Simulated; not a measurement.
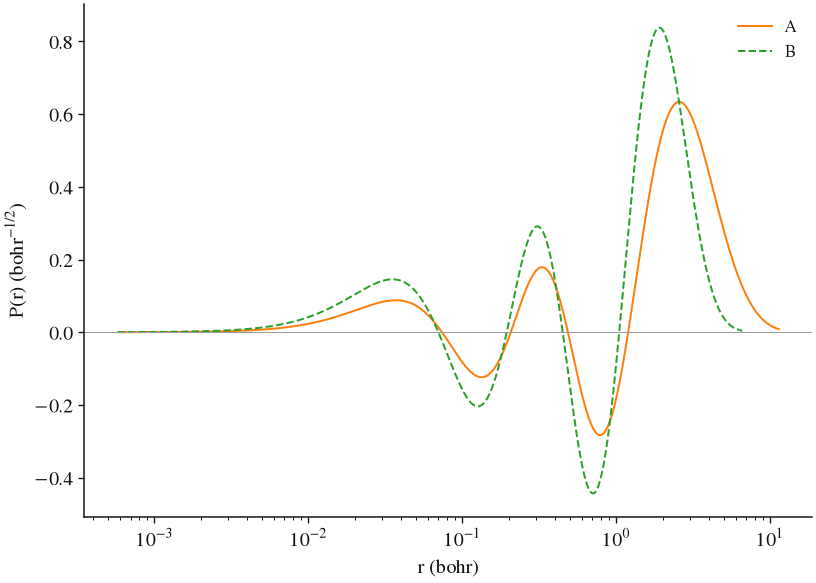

Two nuclei with the same 83 electrons, [Xe] 4f14 5d10 6s2 6p3 (high spin), were computed: Bi; Fr⁴⁺. Theory: non-relativistic Kohn-Sham, exchange-only PBE, spin-polarised, spherical densities, point nucleus (computed with the in-house radial solver).

The plot shows P(r) = r R(r) of the 6p up orbital in both runs.

### Assign A and B.

A is Bi (⟨r⟩ = 3.14 bohr, eigenvalue −4.76 eV); B is Fr⁴⁺ (⟨r⟩ = 2.08 bohr, eigenvalue −46.6 eV). The larger nuclear charge pulls the orbital in.

Of two timed runs behind this, the shorter took 0.28 s of wall time and the longer 0.3 s, on one thread (processor not recorded).
